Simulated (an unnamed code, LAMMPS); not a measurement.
# Liquid acetonitrile at 298 K (186 atoms): cheaper and dearer calculations compared, part 2 of 4

One fixed geometry of liquid acetonitrile at 298 K (186 atoms) is solved on a ladder of settings. A setting counts as converged where the r.m.s. difference of forces stays under 1 % of the r.m.s. force.

unnamed code; Kohn-Sham DFT, PBE+D3(BJ), PAW (set soft_2), plane waves.

The cell: 62 C, 31 N and 93 H. The network of contacts between molecules at the start is that of the classical potential that made the cell. Sampling is at Γ alone, for a cell whose shortest periodic width is 14 Å.

So far. Step 3 (Plane-wave single point): The r.m.s. force component of 0.98 eV/Å and the pressure of 0.19 GPa set the scale for the differences below.

**4. Charge +1 (smearing 0.025 eV, spin polarised)**

One electron is taken out with the atoms held, which probes the frontier levels; spin is allowed. Besides, the occupations change to fermi-dirac smearing of 0.025 eV.

input.yaml

```yaml
crystal:
  lattice:
    - [13.92888, 0.0, 0.0]
    - [0.0, 13.92888, 0.0]
    - [0.0, 0.0, 13.92888]
  atoms:
    [... the 186 atom lines of step 3 ...]
total_charge: 1
kpoints:
  mp_grid: { grid: [1, 1, 1] }
hamiltonian:
  xc: pbe
  dispersion: d3bj
scf:
  occupations: { method: fermi_dirac, width: 0.025 }
  lower_state_search: "off"
output:
  forces: true
  stress: true
  populations: true
  dos:
    method: { smearing: { sigma: 0.08 } }
    de: 0.1
    projected: { site_lists: { C: [C], H: [H], "N": ["N"] } }
  eigenvalues: true
  write_density: true
  write_potential: true
  volumetric_format: npy
magnetization:
  spin_polarized: true
```

On the command line:

```
$ dft run input.yaml --threads 4 --pin off --max-ram 8192MiB --backend cpu --events-out ev --progress --plain --runs-dir out
```

Numbers of over 12 decimals in the logs are rounded to 6 here.

Log:

```text
[...]
Crystal: 186 atoms, lattice volume = 2702.394 Å³
Basis set: ecut = 420 eV, 52635 PW (Γ), exchange–correlation on 192×192×192 points (8 copies of the dense FFT grid, shifted against one another)
Bands: 434, of which v1, the nominal top of the filled ones, is band 248 counted from 1 (247 counted from 0)
Symmetry: 1 space group operations
[...]
k-points: 1
[...]
SCF iter   1: F=—  HF=-29046.436035 eV  |F-HF|=—  |Δ(HF+E_count)|=         —  Δρ=5.25e-2 (↑5.25e-2 ↓5.25e-2)  dr2=3.04e2  dr2_m=0.00e0  M=0.000 μB ∫|m|=0.000 μB  β_m=0.30  ethr=3.10e-3  ⟨swp⟩=6.0  Hψ=1984  notcnv=0  defer=7
[...]
spin=Collinear: Resta preconditioning applied to the charge; magnetization (m = ρ↑ − ρ↓) channel mixes plain (no charge-response kernel on spin).
SCF iter   2: F=—  HF=-28973.008216 eV  |F-HF|=—  |Δ(HF+E_count)|=    7.34e1  Δρ=3.22e-2 (↑3.22e-2 ↓3.22e-2)  dr2=1.03e2  dr2_m=0.00e0  M=0.000 μB ∫|m|=0.000 μB  β_m=0.49  ethr=3.10e-3  ⟨swp⟩=3.0  Hψ=760  notcnv=0  defer=177
SCF iter   3: F=—  HF=-28938.845154 eV  |F-HF|=—  |Δ(HF+E_count)|=    3.42e1  Δρ=1.01e-2 (↑1.01e-2 ↓1.01e-2)  dr2=1.52e1  dr2_m=0.00e0  M=0.000 μB ∫|m|=0.000 μB  β_m=0.48  ethr=3.10e-3  ⟨swp⟩=4.0  Hψ=1112  notcnv=0  defer=182
[...]
SCF iter  50: F=-28935.621214 eV  HF=-28935.621215 eV  |F-HF|=1.96e-8  |Δ(HF+E_count)|=   1.42e-9  Δρ=4.88e-7 (↑1.73e-7 ↓4.88e-7)  dr2=2.25e-8  dr2_m=1.68e-9  M=0.644 μB ∫|m|=0.672 μB  β_m=0.25  ethr=1.12e-12  ⟨swp⟩=5.0  Hψ=3456  notcnv=0
SCF iter  51: F=-28935.621215 eV  HF=-28935.621215 eV  |F-HF|=2.18e-9  |Δ(HF+E_count)|=  5.97e-10  Δρ=1.68e-7 (↑1.43e-7 ↓1.68e-7)  dr2=2.70e-9  dr2_m=3.62e-10  M=0.644 μB ∫|m|=0.672 μB  ethr=1.12e-12  ⟨swp⟩=4.5  Hψ=3316  notcnv=0
SCF 1 converged in 51 iterations: F = -28935.621215 eV  dr2 = 2.70e-9
[...]
SCF converged after 51 iterations
Magnetization: 0.6437 μB (247.8219 up, 247.1781 down)
Absolute magnetization: 0.6718 μB (∫|ρ↑−ρ↓|, with the PAW one-centre terms)
[...]
Per-site moments (μB) at R_I (Å): [(8.047466377777896e-5, 0.441401), (0.00163461, 0.480334), (0.00496205, 0.480334), (0.000211257, 0.441401), (2.5058970018872812e-5, 0.458382), [...]
Free energy (F): -28935.621215 eV
[...]
Internal energy: -28935.537905 eV  (E = F + TS)
E sigma→0 (E₀):  -28935.579560 eV
Entropy (-TS):   -0.083310 eV (-0.448 meV/atom)
Fermi energy:    -3.874657 eV
[...]
Σ components = -28935.621215   (vs F -28935.621215, Δ=0.00e0)
--- Forces (eV/Å), atoms counted from 1 ---
  atom   1  C      0.83262448    -0.35427836     1.16930393
  atom   2  C     -0.31045620    -1.19012205    -0.56767345
  atom   3  N      0.07504650     0.25721836    -0.07602207
  atom   4  H     -0.09429985     0.52506339    -0.77272011
[...]
atom 186  H      0.34727702    -0.62286553     0.49540221
  max |Σ_I F_I| component: 7.90e-6 eV/Å
--- Stress (GPa, compression-positive) ---
        0.376735      -0.217417      -0.526886
       -0.217416       0.612865       0.311693
       -0.526886       0.311693      -0.015850
  P = ⅓ Tr σ = 0.3246 GPa (3.246 kbar)
--- Band table (eV) ---
[...]
--- Löwdin populations: 186 sites ---
  site symbol       q [e]    m [muB]
     0      C      4.4678     0.0006
     1      C      3.7617     0.0053
     2      N      5.2095     0.0142
[...]
185      H      0.7662     0.0001
  spilling = 0.016205 (of n_electrons = 495.000000)
```

Wall time 8 min (4 threads of Arm Neoverse N1, shared host); peak memory 5.8 GiB.

The program notes that spin was on with no starting moments.

Keys that differ from the reference: magnetization.spin_polarized = true, scf.lower_state_search = "off", scf.occupations.method = "fermi_dirac", scf.occupations.width = 0.025 and total_charge = 1.

Forces differ from the reference by 84 meV/Å r.m.s., 8.5 % of their size. It took 8 min and 51 cycles; the reference's time can't be set against it, since the two runs asked for unlike analyses. The charged cell sits on a uniform background, and 11 levels, counted over both spins, are partly filled, with a moment of 0.64 μB; smearing, self-interaction or a start without moments can each leave the charge so.

The run gave:

```
free energy                             : -28935.6212 eV
free energy per atom                    : -155.5679 eV/atom
SCF cycles                              : 51
pressure                                : 0.3246 GPa
r.m.s. force component                  : 0.9826 eV/Å
longest force                           : 4.575 eV/Å
Fermi energy                            : -3.875 eV
levels partly filled by over 2 per cent : 11
total moment                            : 0.6437 μB
absolute moment                         : 0.6718 μB
spilling of the projection              : 0.01621
```

Length of the force by element and coordination:

```tsv
element	coordination	atoms	mean length of the force (eV/Å)	spread	least	most
C	all	62	1.94	1.01	0.424	4.58
C	2	31	2.14	1.17	0.611	4.58
C	4	31	1.74	0.766	0.424	3.21
H	all	93	0.903	0.479	0.163	2.86
N	all	31	1.71	1.32	0.143	4.36
```

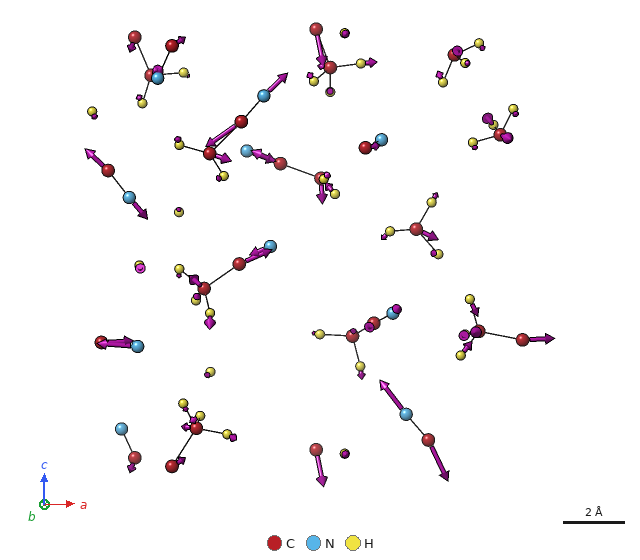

Forces as arrows; the longest in the cell is 4.58 eV/Å. Drawn is a slice 4 Å thick, seen along the normal of the ac plane. Bonds to atoms that aren't drawn are left out.

Löwdin charges by element and coordination (they lack the spilled electrons, 0.043 e an atom on average):

```tsv
element	coordination	atoms	mean charge (e)	spread	least	most
C	all	62	-0.117	0.362	-0.506	0.272
C	2	31	0.244	0.0113	0.222	0.272
C	4	31	-0.479	0.0119	-0.506	-0.459
H	all	93	0.247	0.0116	0.219	0.274
N	all	31	-0.215	0.0126	-0.238	-0.183
```

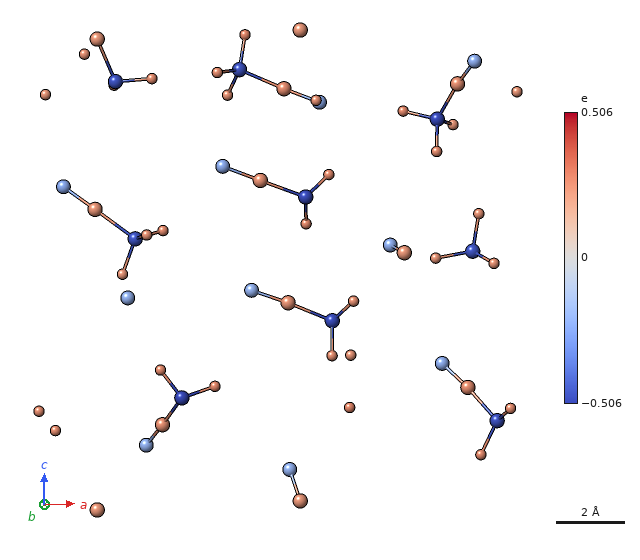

Atoms coloured by Löwdin charge. Drawn is a slice 4 Å thick, seen along the normal of the ac plane. Bonds to atoms that aren't drawn are left out.

Density of states as counts of states in windows of 1 eV (from the Fermi level), total and the larger projections:

```tsv
from (eV)	to (eV)	total up	total down	C p	N p	H s	N s	C s
-14	-12	0.0	0.0	0.0	0.0	0.0	0.0	0.0
-12	-11	28.2	28.2	13.5	0.0	13.1	1.8	27.1
-11	-10	2.8	2.8	1.3	0.0	1.3	0.1	2.8
-10	-6	0.0	0.0	0.0	0.0	0.0	0.0	0.0
-6	-5	8.9	8.8	10.5	0.4	3.1	0.6	2.9
-5	-4	23.4	23.5	27.5	0.9	8.7	1.5	7.4
-4	-3	45.2	44.9	59.0	4.7	23.4	0.2	0.4
-3	-2	15.5	15.8	20.9	1.9	7.8	0.1	0.1
-2	-1	22.3	21.7	4.6	26.7	0.6	11.0	0.4
-1	0	69.5	68.5	47.8	72.1	10.9	5.7	0.3
0	1	1.1	2.8	1.5	1.9	0.4	0.0	0.0
1	5	0.0	0.0	0.0	0.0	0.0	0.0	0.0
```

The curve was stored every 0.100 eV, coarse against its broadening of 0.08 eV, so these counts are rough.

Between -16 and -14 eV lie 62 more states.

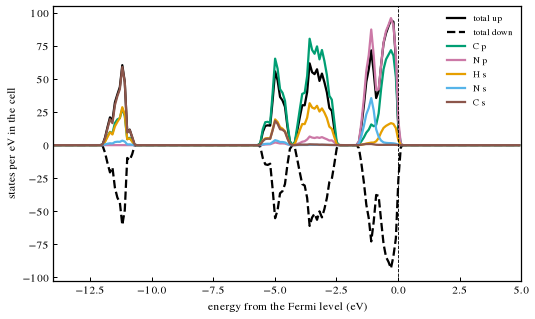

Total and projected density of states, with the broadening of the input. Down spins are drawn downwards.

The levels nearest the highest filled one (over half full), pooled over k-points and spins:

```tsv
level less the highest filled one (eV)	occupation
-0.0437	0.95
-0.0352	0.931
-0.0237	0.895
-0.0151	0.858
-0.0086	0.823
0	0.767
6.21	0
6.22	0
6.51	0
6.52	0
6.57	0
6.58	0
```

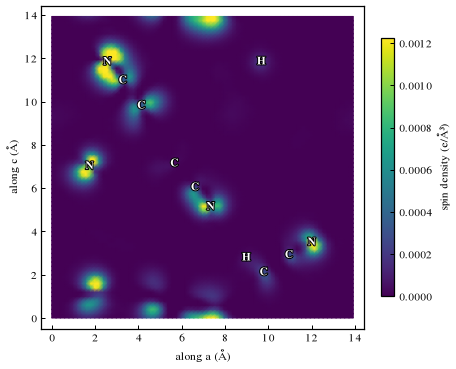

Spin density in the ac plane at fractional y = 0.211, with atoms of H and C and N within 0.2 Å of it. The map starts off the cell's origin, so that atoms lie inside it.

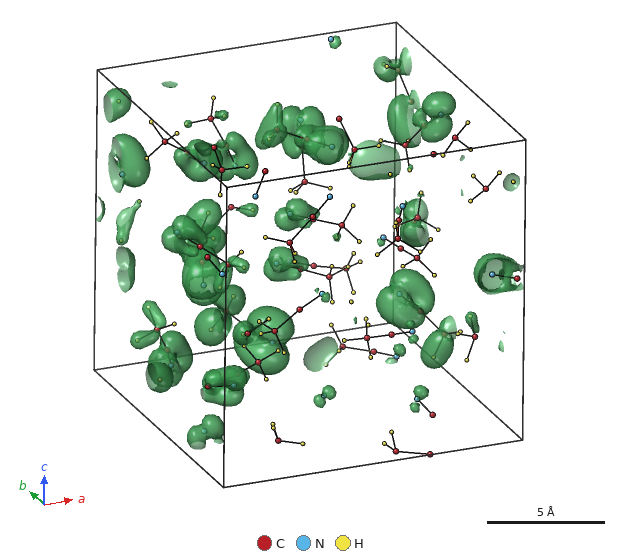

Surface of spin density = 0.0017 e/Å³, which holds about 70 % of the integral of its size. Bonds to atoms that aren't drawn are left out.

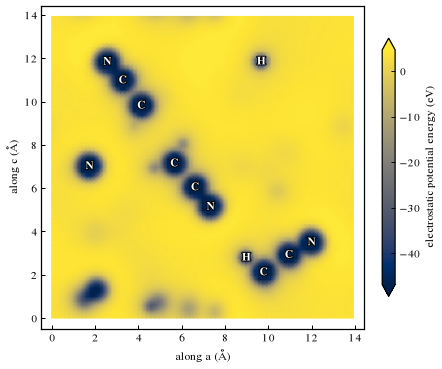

Electrostatic potential energy in the ac plane at fractional y = 0.211, with atoms of H and C and N within 0.2 Å of it. With pseudopotentials it is smooth inside the atoms' cores, unlike the true potential. The map starts off the cell's origin, so that atoms lie inside it.

**5. Functional LDA (no dispersion)**

LDA has no gradient correction and tends to overbind. Besides, the dispersion term is dropped.

This step: Kohn-Sham DFT, LDA, PAW (set soft_2), plane waves (unnamed code).

input.yaml, the sections that differ from step 4:

```yaml
hamiltonian:
  xc: lda
scf:
  occupations: { method: fixed }
output:
  forces: true
  stress: true
  populations: true
  dos:
    method: { smearing: { sigma: 0.08 } }
    de: 0.1
    projected: { site_lists: { C: [C], H: [H], "N": ["N"] } }
  eigenvalues: true
# crystal, kpoints: as in step 4
# total_charge: removed
# magnetization: removed
```

Log:

```text
[...]
Crystal: 186 atoms, lattice volume = 2702.394 Å³
Basis set: ecut = 420 eV, 52635 PW (Γ)
Bands: 434, of which v1, the nominal top of the filled ones, is band 248 counted from 1 (247 counted from 0)
Symmetry: 1 space group operations
[...]
k-points: 1
[...]
SCF iter   1: F=—  HF=-28078.699275 eV  |F-HF|=—  |Δ(HF+E_count)|=         —  Δρ=6.75e-3  dr2=9.53e-1  ethr=1.77e-3  ⟨swp⟩=5.0  Hψ=1471  notcnv=0  defer=180
[...]
SCF iter  11: F=—  HF=-28078.381354 eV  |F-HF|=—  |Δ(HF+E_count)|=   7.11e-7  Δρ=2.16e-6  dr2=1.62e-7  ethr=2.02e-11  ⟨swp⟩=17.0  Hψ=3373  notcnv=0
SCF iter  12: F=-28078.381354 eV  HF=-28078.381354 eV  |F-HF|=1.70e-8  |Δ(HF+E_count)|=   3.60e-8  Δρ=6.13e-7  dr2=1.40e-8  ethr=2.02e-11  ⟨swp⟩=4.0  Hψ=969  notcnv=0
SCF 1 converged in 12 iterations: F = -28078.381354 eV  dr2 = 1.40e-8
[...]
SCF converged after 12 iterations
Free energy (F): -28078.381354 eV
[...]
Internal energy: -28078.381354 eV  (E = F + TS)
E sigma→0 (E₀):  -28078.381354 eV
Fermi energy:    -3.806179 eV
[...]
Σ components = -28078.381354   (vs F -28078.381354, Δ=0.00e0)
--- Forces (eV/Å), atoms counted from 1 ---
  atom   1  C      0.90435289    -0.08660974     1.73616871
  atom   2  C     -0.32908985    -1.05502663    -0.08875050
  atom   3  N     -0.00895403    -0.02898659    -0.98814024
  atom   4  H     -0.14941163     0.62102168    -0.85463181
[...]
atom 186  H      0.22715103    -0.59350457     0.40175234
  max |Σ_I F_I| component: 1.52e-4 eV/Å
--- Stress (GPa, compression-positive) ---
       -1.269147      -0.011720      -0.143038
       -0.011720      -0.354569       0.218904
       -0.143038       0.218904      -1.387913
  P = ⅓ Tr σ = -1.0039 GPa (-10.039 kbar)
--- Band table (eV) ---
[...]
--- Löwdin populations: 186 sites ---
  site symbol       q [e]
     0      C      4.5094
     1      C      3.7797
     2      N      5.2258
[...]
185      H      0.7588
  spilling = 0.014980 (of n_electrons = 496.000000)
```

Elapsed: 87 s, on 4 threads; peak memory 3.1 GiB; 5.7 min of CPU time.

Keys that differ from the reference: hamiltonian.dispersion removed and hamiltonian.xc = "lda".

Forces differ from the reference by 250 meV/Å r.m.s., 25 % of their size; the pressure by -1.2 GPa and the gap by -0.16 eV.

**6. Functional r2SCAN+D3(BJ) (500 eV)**

The meta-GGA r2SCAN uses the kinetic energy density as well as the density and its gradient. Besides, the parameters of the dispersion term change with the functional and the cutoff goes from 420 to 500 eV.

This step: Kohn-Sham DFT, r2SCAN+D3(BJ), PAW (set soft_2), plane waves (unnamed code).

input.yaml: that of step 5 with these lines changed.

```diff
@@ -10,3 +10,4 @@
 hamiltonian:
-  xc: lda
+  xc: r2scan
+  dispersion: d3bj
 scf:
@@ -16,3 +17,3 @@
   stress: true
-  populations: true
+  populations: intrinsic
   dos:
```

Log:

```text
Warning: the engine holds no damping parameters fitted to this dispersion correction and functional, so the run takes those fitted to r2scan beside the three-body term, which d3bj leaves out (hamiltonian.dispersion, under Limitations)
[...]
Crystal: 186 atoms, lattice volume = 2702.394 Å³
Basis set: ecut = 500 eV, 68507 PW (Γ), exchange–correlation on 432×432×432 points (64 copies of the dense FFT grid, shifted against one another)
Bands: 434, of which v1, the nominal top of the filled ones, is band 248 counted from 1 (247 counted from 0)
Symmetry: 1 space group operations
[...]
k-points: 1
[...]
SCF iter   1: F=—  HF=-29012.356249 eV  |F-HF|=—  |Δ(HF+E_count)|=         —  Δρ=6.92e-3  dr2=1.53e0  dr2_τ=1.93e1  ethr=1.77e-3  ⟨swp⟩=5.0  Hψ=1492  notcnv=0  defer=180
[...]
SCF iter  11: F=—  HF=-29010.017703 eV  |F-HF|=—  |Δ(HF+E_count)|=   1.44e-6  Δρ=2.70e-6  dr2=2.63e-7  dr2_τ=3.24e-8  ethr=1.01e-10  ⟨swp⟩=2.0  Hψ=500  notcnv=0  defer=184
SCF iter  12: F=-29010.017703 eV  HF=-29010.017703 eV  |F-HF|=5.52e-8  |Δ(HF+E_count)|=   1.43e-7  Δρ=6.16e-7  dr2=1.45e-8  dr2_τ=1.60e-9  ethr=2.02e-11  ⟨swp⟩=14.0  Hψ=3397  notcnv=0
SCF 1 converged in 12 iterations: F = -29010.017703 eV  dr2 = 1.45e-8
[...]
SCF converged after 12 iterations
Free energy (F): -29010.017703 eV
[...]
Internal energy: -29010.017703 eV  (E = F + TS)
E sigma→0 (E₀):  -29010.017703 eV
Fermi energy:    -3.905038 eV
[...]
Σ components = -29010.017703   (vs F -29010.017703, Δ=0.00e0)
--- Forces (eV/Å), atoms counted from 1 ---
  atom   1  C      0.81904171    -0.36960277     1.01525712
  atom   2  C     -0.21490315    -0.86108771     0.48089700
  atom   3  N     -0.00949848    -0.12403852    -1.20236488
  atom   4  H     -0.08873634     0.33742769    -0.58306518
[...]
atom 186  H      0.52746482    -0.67839620     0.65564873
  max |Σ_I F_I| component: 1.32e-4 eV/Å
--- Stress (GPa, compression-positive) ---
       -1.404335      -0.105157      -0.277991
       -0.105157      -0.694454       0.275134
       -0.277991       0.275134      -1.605496
  P = ⅓ Tr σ = -1.2348 GPa (-12.348 kbar)
--- Band table (eV) ---
[...]
--- intrinsic populations: 186 sites ---
  site symbol       q [e]
     0      C      4.5578
     1      C      3.8191
     2      N      5.3073
[...]
185      H      0.7824
  spilling = -0.000000 (of n_electrons = 496.000000)
```

Wall time 3.8 min (4 threads); peak memory 7.4 GiB; 15 min of CPU time.

Notices of the run: dispersion damping borrowed.

Forces differ from the reference by 312 meV/Å r.m.s., 32 % of their size; the pressure by -1.4 GPa and the gap by +0.54 eV. It took 3.8 min and 12 cycles; the reference's time can't be set against it, since the two runs asked for unlike analyses.

**7. Support functions medium**

The cell is solved in localised support functions.

This step: Kohn-Sham DFT, PBE+D3(BJ), PAW (set soft_2), localised support functions (medium) (unnamed code).

input.yaml, the sections that differ from step 6:

```yaml
hamiltonian:
  xc: pbe
  dispersion: d3bj
scf:
  occupations: { method: fixed }
  eigensolver: { kind: { support_functions: { accuracy: medium } } }
  max_iter: 150
output:
  forces: true
  stress: true
  populations: true
  dos:
    method: { smearing: { sigma: 0.15 } }
    de: 0.1
    projected: { site_lists: { C: [C], H: [H], "N": ["N"] } }
  eigenvalues: true
# crystal, kpoints: as in step 6
```

Log:

```text
Warning: scf.eigensolver.kind.support_functions: disabling space-group detection — the functions' gradient is summed over unrotated k-points, so no spatial operation reduces the k-mesh or symmetrises the density; time reversal is kept, so that k and −k are solved as one point where they differ and the mesh holds both, and exact exchange and, on two spinor components, a DFT+U term hold to it where the run has them: [...]
settings of this run that can trade accuracy for cost: scf.eigensolver.kind.support_functions [...]
[...]
Crystal: 186 atoms, lattice volume = 2702.394 Å³
Basis set: ecut = 420 eV, 52635 PW (Γ), exchange–correlation on 192×192×192 points (8 copies of the dense FFT grid, shifted against one another)
Bands: 298, of which v1, the nominal top of the filled ones, is band 248 counted from 1 (247 counted from 0)
Symmetry: 1 space group operations
k-points: 1
[...]
SCF iter   1: F=—  HF=-28989.993669 eV  |F-HF|=—  |Δ(HF+E_count)|=         —  Δρ=8.74e-2  dr2=2.26e2  ethr=1.00e-1
[...]
SCF iter  13: F=—  HF=-28940.098345 eV  |F-HF|=—  |Δ(HF+E_count)|=   7.31e-4  Δρ=1.52e-5  dr2=1.13e-5  ethr=5.77e-9  κ⁻¹=2.0e-4(r=7)
SCF iter  14: F=-28940.098873 eV  HF=-28940.098874 eV  |F-HF|=1.18e-6  |Δ(HF+E_count)|=   5.29e-4  Δρ=5.38e-6  dr2=1.82e-6  ethr=2.28e-9
SCF 1 converged in 14 iterations: F = -28940.107508 eV  dr2 = 1.82e-6
[...]
output.dos: on the support functions the solved levels are converged up to 6.799 eV from the Fermi level, so that the curves end at 5.911 eV, below the run's highest bands: a larger scf.n_extra_bands or scf.max_iter (beside forces or a stress its default or more) can extend them
SCF converged after 14 iterations
Stability not checked: this state was not tested for a lower state beside it, because the mixer in use, unlike msr1, does not test its closes by its own steps (another_mixer; see scf.mixing.algorithm and scf.lower_state_search)
Free energy (F): -28940.107508 eV
[...]
Internal energy: -28940.107508 eV  (E = F + TS)
E sigma→0 (E₀):  -28940.107508 eV
Fermi energy:    -3.604349 eV
[...]
Σ components = -28940.107508   (vs F -28940.107508, Δ=0.00e0)
--- Forces (eV/Å), atoms counted from 1 ---
  atom   1  C      0.83105671    -0.35938958     1.14188886
  atom   2  C     -0.25565098    -1.08285877    -0.28110913
  atom   3  N      0.08203246     0.18948204    -0.31140860
  atom   4  H     -0.10774656     0.50424993    -0.76298579
[...]
atom 186  H      0.35793203    -0.63370992     0.50526255
  max |Σ_I F_I| component: 3.85e-3 eV/Å
--- Stress (GPa, compression-positive) ---
        0.211707      -0.215903      -0.498178
       -0.215902       0.466205       0.308615
       -0.498176       0.308615      -0.182782
  P = ⅓ Tr σ = 0.1650 GPa (1.650 kbar)
--- Band table (eV) ---
[...]
--- Löwdin populations: 186 sites ---
  site symbol       q [e]
     0      C      4.4697
     1      C      3.7759
     2      N      5.2276
[...]
185      H      0.7666
  spilling = 0.016045 (of n_electrons = 496.000000)
[...]
```

The job ended after 5.2 min (4 threads; peak memory 3.8 GiB; 21 min of CPU time).

The program notes that the band table was not solved further than the SCF left it and it switched symmetry off.

Keys that differ from the reference: support_functions.accuracy = "medium" and scf.max_iter = 150.

Forces differ from the reference by 7.1 meV/Å r.m.s., 0.73 % of their size, within a tolerance of 1 %; the energy by -3.9 meV/atom and the pressure by -0.029 GPa. It took 5.2 min and 14 cycles; the reference's time can't be set against it, since the two runs asked for unlike analyses.

(Part 2 of 4 ends here.)

[Logs are printed without paths, hosts, clocks, repeated set-up lines and the standing remarks that a program may print on its own settings, such as how far it seeks lower states.]

[Hosts, paths, dates, database ids (printed as entryN), source tags and the programs' standing remarks are cut or masked in the printed files.]
